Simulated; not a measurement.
# Random alloy of the zinc-blende GaP-GaAs line, x = 0.375 (64 atoms): from LDA to hybrid functionals

What does exact exchange change in random alloy of the zinc-blende GaP-GaAs line, x = 0.375 (64 atoms)?

Calculated with an electronic-structure code; Kohn-Sham DFT, PBE, PAW (set soft_2), plane waves.

## Step 1: The starting structure

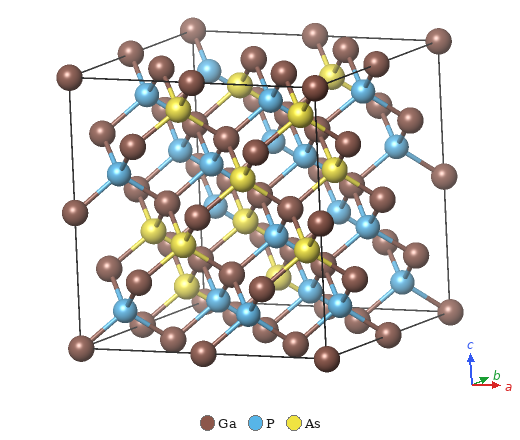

The starting structure, seen slightly off an axis (gallium brown, phosphorus blue, arsenic yellow). Bonds to atoms that aren't drawn are left out. Some periodic images of atoms are drawn too.

The cell holds 64 atoms: 32 Ga, 20 P and 12 As. Cell: a = 11.200 Å, b = 11.200 Å, c = 11.200 Å, α = 90.0°, β = 90.0°, γ = 90.0°. It derives from GaP (zinc-blende GaP-GaAs) and GaAs, repeated 2×2×2. Zinc-blende GaP-GaAs: 64 atoms, 12 of 32 P sites given to As at random, cell and internal coordinates interpolated linearly between the end members (Vegard's rule); not relaxed, displaced by a Gaussian of 0.02 Å. Lattice constants are starting values near those of PBE.

Before any run, some limits are plain. The host structure and its lattice constant were typed by rule, without a check against the phase diagram. The Brillouin zone is sampled at Γ only, in a cell whose shortest periodic width is 11 Å.

## Step 2: Plane-wave single point

The first run fixes the reference, at a cutoff of 420 eV.

Input file input.yaml:

```yaml
crystal:
  lattice:
    - [11.2, 0.0, 0.0]
    - [0.0, 11.2, 0.0]
    - [0.0, 0.0, 11.2]
  atoms:
    - { symbol: Ga, position: [0.0029, 0.99891, 0.99906] }
    - { symbol: P, position: [0.12308, 0.12655, 0.12089] }
    - { symbol: Ga, position: [0.00312, 0.24864, 0.25057] }
    - { symbol: As, position: [0.12455, 0.37761, 0.37132] }
    - { symbol: Ga, position: [0.24942, 0.99931, 0.25202] }
    - { symbol: As, position: [0.37304, 0.12469, 0.37343] }
    - { symbol: Ga, position: [0.25008, 0.25104, 0.99803] }
    - { symbol: P, position: [0.37704, 0.37661, 0.1259] }
    - { symbol: Ga, position: [0.00161, 0.99878, 0.49978] }
    - { symbol: P, position: [0.12333, 0.12452, 0.62595] }
    - { symbol: Ga, position: [0.99876, 0.24929, 0.74877] }
    - { symbol: P, position: [0.12349, 0.3738, 0.87498] }
    - { symbol: Ga, position: [0.248, 0.00042, 0.75296] }
    - { symbol: As, position: [0.37633, 0.12466, 0.87341] }
    - { symbol: Ga, position: [0.24867, 0.25302, 0.50009] }
    - { symbol: P, position: [0.37386, 0.37534, 0.62875] }
    - { symbol: Ga, position: [0.00021, 0.5011, 0.00054] }
    - { symbol: As, position: [0.12437, 0.62296, 0.12438] }
    - { symbol: Ga, position: [0.99963, 0.75105, 0.2515] }
    - { symbol: P, position: [0.12666, 0.87551, 0.37658] }
    - { symbol: Ga, position: [0.24865, 0.50224, 0.25092] }
    - { symbol: As, position: [0.37447, 0.62587, 0.37487] }
    - { symbol: Ga, position: [0.25202, 0.75271, 0.0039] }
    - { symbol: As, position: [0.37251, 0.87242, 0.1241] }
    - { symbol: Ga, position: [0.00029, 0.50156, 0.50056] }
    - { symbol: P, position: [0.12139, 0.62445, 0.62648] }
    - { symbol: Ga, position: [0.00041, 0.75136, 0.7496] }
    - { symbol: P, position: [0.12464, 0.87533, 0.87573] }
    - { symbol: Ga, position: [0.25035, 0.50021, 0.7488] }
    - { symbol: As, position: [0.37567, 0.62522, 0.87702] }
    - { symbol: Ga, position: [0.25214, 0.75033, 0.49933] }
    - { symbol: P, position: [0.37386, 0.87576, 0.62514] }
    - { symbol: Ga, position: [0.49939, 8.0e-05, 0.99889] }
    - { symbol: P, position: [0.62625, 0.1242, 0.12719] }
    - { symbol: Ga, position: [0.50072, 0.25106, 0.24804] }
    - { symbol: P, position: [0.6253, 0.37632, 0.3733] }
    - { symbol: Ga, position: [0.74952, 6.0e-05, 0.24755] }
    - { symbol: As, position: [0.87556, 0.12651, 0.37347] }
    - { symbol: Ga, position: [0.75063, 0.24766, 0.99993] }
    - { symbol: P, position: [0.87211, 0.377, 0.12573] }
    - { symbol: Ga, position: [0.49996, 0.99862, 0.50227] }
    - { symbol: As, position: [0.62851, 0.12168, 0.62721] }
    - { symbol: Ga, position: [0.50291, 0.2506, 0.74786] }
    - { symbol: P, position: [0.62654, 0.37468, 0.87392] }
    - { symbol: Ga, position: [0.7478, 0.00098, 0.75142] }
    - { symbol: As, position: [0.87389, 0.12593, 0.87296] }
    - { symbol: Ga, position: [0.75143, 0.25008, 0.49967] }
    - { symbol: As, position: [0.87482, 0.37655, 0.62634] }
    - { symbol: Ga, position: [0.50095, 0.50025, 0.00014] }
    - { symbol: P, position: [0.6261, 0.62542, 0.12622] }
    - { symbol: Ga, position: [0.49945, 0.74565, 0.25186] }
    - { symbol: P, position: [0.62891, 0.87579, 0.37482] }
    - { symbol: Ga, position: [0.74976, 0.49979, 0.25003] }
    - { symbol: P, position: [0.873, 0.62408, 0.37322] }
    - { symbol: Ga, position: [0.75044, 0.74947, 0.00088] }
    - { symbol: P, position: [0.87469, 0.87676, 0.12538] }
    - { symbol: Ga, position: [0.50391, 0.49661, 0.49884] }
    - { symbol: P, position: [0.62661, 0.62951, 0.62456] }
    - { symbol: Ga, position: [0.50008, 0.7496, 0.75238] }
    - { symbol: As, position: [0.62449, 0.87621, 0.87443] }
    - { symbol: Ga, position: [0.74773, 0.50056, 0.7509] }
    - { symbol: P, position: [0.87731, 0.6248, 0.8739] }
    - { symbol: Ga, position: [0.751, 0.75043, 0.5005] }
    - { symbol: P, position: [0.87487, 0.87707, 0.62566] }
kpoints:
  mp_grid: { grid: [1, 1, 1] }
hamiltonian:
  xc: pbe
scf:
  occupations: { method: fixed }
output:
  forces: true
  stress: true
  populations: true
  dos:
    method: { smearing: { sigma: 0.08 } }
    de: 0.1
    projected: { site_lists: { As: [As], Ga: [Ga], P: [P] } }
  eigenvalues: true
  write_density: true
  write_potential: true
  volumetric_format: npy
```

The run is started by

```console
$ dft run input.yaml --threads 4 --pin off --max-ram 8192MiB --backend cpu --events-out ev --progress --plain --runs-dir out
```

Numbers of over 12 decimals in the logs are rounded to 6 here.

Log:

```text
Engine: dft, x86_64-unknown-linux-gnu
Pseudopotentials: kind: paw
Pseudopotential: Ga, paw, valence charge 13, recommended cutoff 420 eV (normal), Ga.paw
Pseudopotential: P, paw, valence charge 5, recommended cutoff 420 eV (normal), P.paw
Pseudopotential: As, paw, valence charge 15, recommended cutoff 420 eV (normal), As.paw
[... 5 lines on functional and potentials left out ...]
Crystal: 64 atoms, lattice volume = 1404.928 Å³
Basis set: ecut = 420 eV, 27609 PW (Γ), exchange–correlation on 150×150×150 points (8 copies of the dense FFT grid, shifted against one another)
Bands: 418, of which v1, the nominal top of the filled ones, is band 348 counted from 1 (347 counted from 0)
Symmetry: 1 space group operations
Space group: P1 (ITA 1), of the structure as read, at distance tolerance 1.1e-4 Å
k-points: 1
[... 7 lines on functional and potentials left out ...]
Initial density: superposition of atomic densities (neutral atoms: chi_scale 0, normalization atom), corrected by the library's trained network
Initial wavefunctions: pseudopotential atomic-orbital guess
Functional: x = pbe(κ = 0.804, μ = 0.219515), c = pbe(β = 0.066725)
SCF iter   1: F=—  HF=-194462.790201 eV  |F-HF|=—  |Δ(HF+E_count)|=         —  Δρ=1.78e-3  dr2=3.35e-2  ethr=1.77e-3  ⟨swp⟩=5.0  Hψ=1306  notcnv=0  defer=65
preconditioner: auto → Resta (q_TF=auto, 2.427 Å⁻¹)  ε∞=3.9  [insulator: Δε(μ)=0.973 eV  Ē_g=13.995 eV  n_scr=340 (ndim 8)  ℏωp=23.8 eV  f_vac=0.042  ε∞_Penn≈3.9]
SCF iter   2: F=—  HF=-194462.735874 eV  |F-HF|=—  |Δ(HF+E_count)|=   5.43e-2  Δρ=6.95e-4  dr2=6.94e-3  ethr=4.82e-6  ⟨swp⟩=3.0  Hψ=892  notcnv=0  defer=68
SCF iter   3: F=—  HF=-194462.736742 eV  |F-HF|=—  |Δ(HF+E_count)|=   8.69e-4  Δρ=4.44e-4  dr2=1.49e-3  ethr=9.96e-7  ⟨swp⟩=2.0  Hψ=703  notcnv=0  defer=68
SCF iter   4: F=—  HF=-194462.735650 eV  |F-HF|=—  |Δ(HF+E_count)|=   1.09e-3  Δρ=1.44e-4  dr2=2.22e-4  ethr=2.14e-7  ⟨swp⟩=2.0  Hψ=641  notcnv=0  defer=68
SCF iter   5: F=—  HF=-194462.735766 eV  |F-HF|=—  |Δ(HF+E_count)|=   1.16e-4  Δρ=3.73e-5  dr2=1.72e-5  ethr=3.19e-8  ⟨swp⟩=2.0  Hψ=701  notcnv=0  defer=68
SCF iter   6: F=—  HF=-194462.735018 eV  |F-HF|=—  |Δ(HF+E_count)|=   7.48e-4  Δρ=2.55e-5  dr2=5.77e-6  ethr=2.47e-9  ⟨swp⟩=3.0  Hψ=704  notcnv=0  defer=68
SCF iter   7: F=—  HF=-194462.735019 eV  |F-HF|=—  |Δ(HF+E_count)|=   1.87e-6  Δρ=6.93e-6  dr2=5.89e-7  ethr=8.29e-10  ⟨swp⟩=2.0  Hψ=642  notcnv=0  defer=68
SCF iter   8: F=-194462.735020 eV  HF=-194462.735020 eV  |F-HF|=7.13e-8  |Δ(HF+E_count)|=   9.00e-7  Δρ=2.39e-6  dr2=7.93e-8  ethr=1.44e-11  ⟨swp⟩=22.0  Hψ=4853  notcnv=0
SCF 1 converged in 8 iterations: F = -194462.735020 eV  dr2 = 7.93e-8
  greatest PAW one-centre occupation: 0.999 electrons in one spin orbital (limit 2), on the As atom at site 23 (counted from 0), in its partial waves of l = 2
SCF converged after 8 iterations
Free energy (F): -194462.735020 eV
Harris-Foulkes:  -194462.735020 eV  (|F-HF|=7.13e-8)
Internal energy: -194462.735020 eV  (E = F + TS)
E sigma→0 (E₀):  -194462.735020 eV
Fermi energy:    7.108795 eV
--- Per-component energies (eV) ---
  E_band       = -5228.977554
  E_kinetic    = 6337.094270
  E_local      = -97338.533147  (includes V_loc(G=0)·N_el)
  E_nonlocal   = 6238.440986
  E_hartree    = 47059.914564
  E_xc         = -4376.824973
  E_vxc        = -4004.471288  (∫ρ·V_xc dr)
  E_paw        = -97084.702515  (= ΣΔE_a)
  E_vpaw       = -10581.253662  (= ΣTr[D̂ρ^β])
  E_aug_tail   = -0.003429  (compensation charges beyond the density's cutoff)
  E_ewald      = -55298.120777
  E_smearing   = -0.000000  (= −TS)
  E_closure    = 0.000000  (closes the sum)
  Σ components = -194462.735020   (vs F -194462.735020, Δ=0.00e0)
--- Forces (eV/Å), atoms counted from 1 ---
  atom   1  Ga    -0.14307906    -0.12776118     0.25462354
  atom   2  P      0.36335890    -0.17496242     0.37665375
  atom   3  Ga    -0.38206203     0.16606605    -1.03747289
  atom   4  As     0.03545523    -0.10836353     0.51449222
  atom   5  Ga    -0.83068099     0.06167520    -0.44897309
  atom   6  As     0.35493471     0.21437593     0.34372769
  atom   7  Ga    -0.19693704     0.36016022     0.41009512
  atom   8  P     -0.24143930    -0.04551269    -0.13294924
  atom   9  Ga     0.11145207    -0.14004574     0.34610150
  atom  10  P      0.19955415     0.08112801    -0.09478989
  atom  11  Ga     0.76580147     0.08413663     0.05484185
  atom  12  P      0.09420033     0.15909812    -0.10242092
  atom  13  Ga    -0.28248622    -0.34968655    -0.62309794
  atom  14  As    -0.01944516     0.28192357     0.07999168
[...]
atom  63  Ga     0.17229153     0.10790255    -0.11716906
  atom  64  P      0.04349867    -0.14761975    -0.00603150
  max |Σ_I F_I| component: 8.21e-6 eV/Å
--- Stress (GPa, compression-positive) ---
        0.226081       0.141925      -0.043621
        0.141925       0.245932       0.108968
       -0.043621       0.108968       0.216171
  P = ⅓ Tr σ = 0.2294 GPa (2.294 kbar)
--- Band table (eV) ---
  k-point 0: bands = ["-27.9235", "-27.9217", "-27.9194", "-27.9174", [... 402 levels ...], "12.4453", "12.4778", "12.4944", "12.5224", "12.5544", "12.5594", "12.5686", "12.5758", "12.5950", "12.6299", "12.6405", "12.6510"]
--- Löwdin populations: 64 sites ---
  site symbol       q [e]
     0     Ga     12.9205
     1      P      5.0443
     2     Ga     12.9179
[...]
63      P      5.0451
  spilling = 0.002024 (of n_electrons = 696.000000)
```

It took 15 s on 4 threads of INTEL XEON PLATINUM 8581C at 2.10GHz (Emerald Rapids), shared host; peak memory 2 GiB; 56 s of CPU time.

Reading the cycles: dr2 is the Hartree energy of the density residual (eV), the measure of convergence; HF is the Harris–Foulkes estimate of the energy, which meets the free energy F at convergence.

The run gave:

```yaml
free_energy: -194462.7350 eV
free_energy_per_atom: -3038.4802 eV/atom
scf_cycles: 8
pressure: 0.2294 GPa
r_m_s_force_component: 0.3538 eV/Å
longest_force: 1.264 eV/Å
fermi_energy: 7.109 eV
spacing_of_highest_filled_and_lowest_empty_level: 0.9645 eV
spilling_of_the_projection: 0.002024
```

The r.m.s. force component of 0.35 eV/Å and the pressure of 0.23 GPa set the scale for the differences below.

[end of part 1 of 3]

[Logs are printed without paths, hosts, clocks, repeated set-up lines and the standing remarks that a program may print on its own settings, such as how far it seeks lower states.]

[Hosts, paths, dates, database ids (printed as entryN), source tags and the programs' standing remarks are cut or masked in the printed files.]
